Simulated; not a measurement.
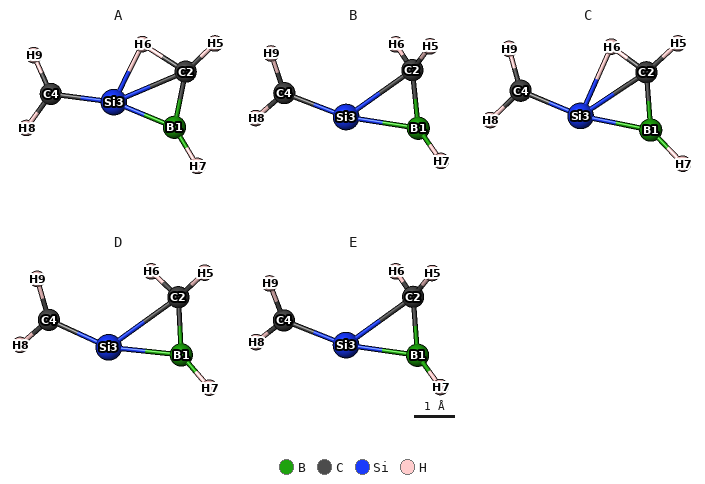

5 geometries from one relaxation of C2H5BSi, in shuffled order. A ball-and-stick model, seen at a tilt.



The calculation used RKS PBE-D4/def2-SVP. Settings: force threshold 0.03 eV/Å; at most 250 steps.

Question: Order the frames from highest to lowest energy.

Answer: A, C, D, B, E. They are steps 0, 4, 7, 11, 20, at +28.9 kcal/mol, +5.27 kcal/mol, +1.93 kcal/mol, +0.58 kcal/mol relative to the last. The largest move after the best rigid fit is that of H6, 0.80 Å. By element the largest moves are H 0.80 Å, Si 0.44 Å, C 0.29 Å, B 0.24 Å. Among the contacts that change: Si3–H6 1.659 → 2.271 Å, C2–H6 1.343 → 1.109 Å, B1–Si3 1.733 → 1.901 Å, C2–Si3 2.066 → 2.162 Å. Among the angles between lasting bonds that change: Si3–C2–H6 53.3° → 81.1°, C2–Si3–C4 151.0° → 123.7°, B1–C2–H5 144.6° → 121.3°. After 17 accepted moves (20 points after the start) the energy has fallen by 28.9 kcal/mol. Largest force component: 3.3 eV/Å at the start, 0.019 eV/Å at the end. The line search rejected the trial steps at points 15, 17, 19 of the run, counted from 0.

Timing: the run behind this (9 atoms in its input) took 26 s of wall time on 2 threads of Arm Neoverse V2. The command was `dft run in.yaml --threads 2 --pin off --events-out ev --progress --plain --max-ram 4352MiB`. The host was shared, and the program was a development build.
